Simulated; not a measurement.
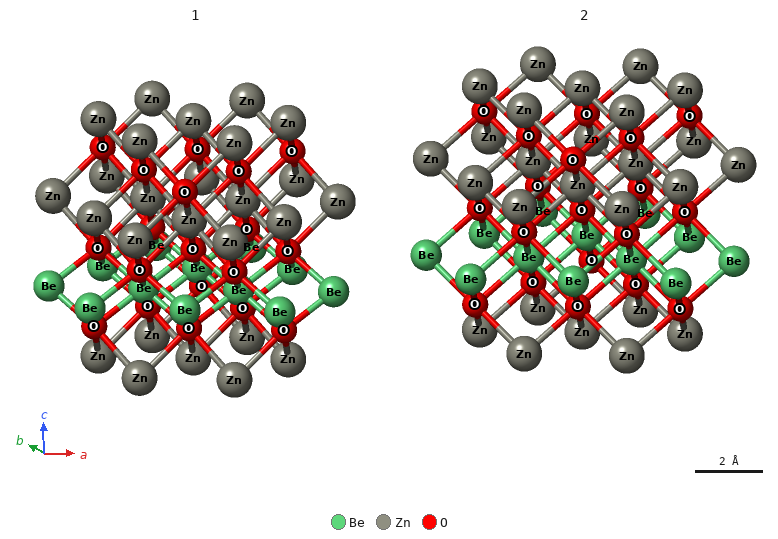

Two geometries of a crystal of Be2Zn3O5 (a generated structure, set up in R-3m) (coarse preliminary run), drawn at one scale. One is the start of a relaxation, the other its converged end. The picture is a ball-and-stick view of the atoms within 5.0 Å of the atom that moves most (axes of the conventional cell (3 times the calculation's cell)), seen slightly off an axis. Lengths and directions refer to the drawn axes.

The calculation used DFT PBE, scalar-relativistic, plane waves, PAW. Settings: plane-wave cutoff 420 eV; k-point mesh 6 × 6 × 6; occupations gaussian; smearing width 0.1 eV; no spin polarisation; cell and atoms relaxed; force threshold 0.04 eV/Å; at most 70 steps.

Q: Which of the two is the end point?

A: Structure 1 is the relaxed one. After 5 accepted moves (7 points after the start) the energy has fallen by 2.402 eV per cell of the calculation. Largest force component: 1.8 eV/Å at the start, 0.0075 eV/Å at the end. Pressure: −21.04 GPa at the start and 0.01 GPa at the end. At 2 points the geometry stayed and the basis and grid were re-selected for the new cell (energy shift of 37.2 meV per cell of the calculation at most each time). The largest moves relative to the cell, 0.26 Å, are those of O atoms. Largest moves by element: O 0.26 Å, Zn 0.11 Å, Be 0.06 Å. The volume changes by −18.0 %, with a = b 3.085 → 2.854 Å (−7.5 %), c 37.780 → 36.174 Å (−4.3 %). Near-neighbour distances that change, for instance: Be–O 2.181 → 1.929 Å, O–Zn 2.181 → 2.111 Å, O–Zn 2.181 → 2.132 Å. Bond angles that change, for instance: O–Zn–O 90.0° → 84.0°, Zn–O–Zn 90.0° → 84.1°, O–Zn–O 90.0° → 95.5°. The space group stays R-3m (No. 166). The run took 27 s on 4 threads of Intel(R) Xeon(R) Processor @ 2.70GHz (shared host), peak memory 0.57 GiB.
